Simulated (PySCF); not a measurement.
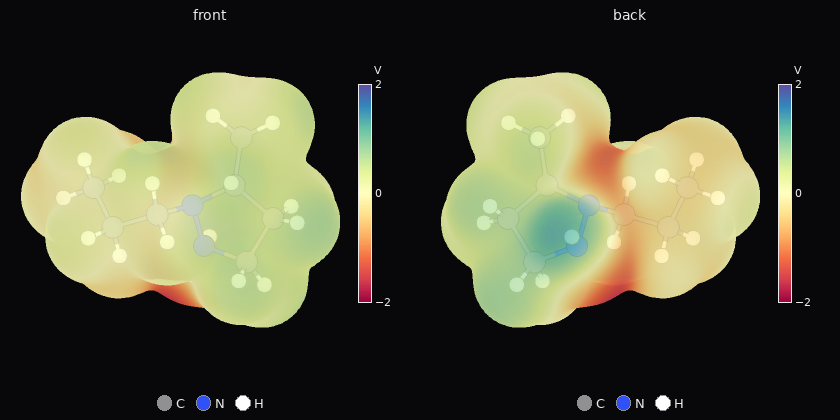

Figure. C7H16N2. The molecular electrostatic potential painted on the density surface at 0.002 e/bohr³, seen from the front and from behind; the colour scale runs from red (negative) to blue (positive).

Geometry: GFN2-xTB.

Theory: PBE0/pcSseg-1, SCF density, gas phase, non-relativistic (PySCF 2.14.0).

Input

```
{"job": {"kind": "nmr", "xc": "PBE0", "basis": "pcSseg-1"}, "charge": 0, "multiplicity": 1}
C      2.886386     0.283750     0.912502
C      2.293636    -0.812058     0.036883
C      1.066350    -0.320148    -0.725636
N     -0.006074    -0.005837     0.203030
N     -0.476916    -1.192510     0.843571
C     -1.719182    -1.557723     0.175613
C     -2.376356    -0.212454    -0.154565
C     -1.153221     0.687834    -0.414507
C     -1.296916     2.082016     0.186986
H      3.715318    -0.102429     1.501060
H      2.124921     0.667009     1.585525
H      3.251547     1.106527     0.301147
H      3.039129    -1.159883    -0.680748
H      1.991788    -1.656573     0.656979
H      1.313105     0.599601    -1.262035
H      0.760315    -1.082077    -1.461485
H     -0.674539    -0.945041     1.813391
H     -2.327407    -2.202878     0.807566
H     -1.467279    -2.097602    -0.742886
H     -2.939089     0.152931     0.706518
H     -3.042472    -0.263529    -1.012862
H     -0.989290     0.782032    -1.496091
H     -0.402345     2.665504    -0.014676
H     -1.425588     2.015958     1.264629
H     -2.156754     2.591727    -0.242080
```

Command:

```sh
OMP_NUM_THREADS=1 python probes_run.py task.json out
```

Question: Describe the electrostatic potential map.

Answer: The most negative region (about −1.5 V) lies over N5, the most positive (about +1.3 V) over H17. N5 is a likely acceptor of a hydrogen bond.

Question: How polar is the molecule by this calculation?

Answer: Its dipole moment is 1.71 D.

Run time: the PBE0/pcSseg-1 NMR shielding run behind this (25 atoms in its input) took 68 s (wall time) on one thread (processor not recorded).
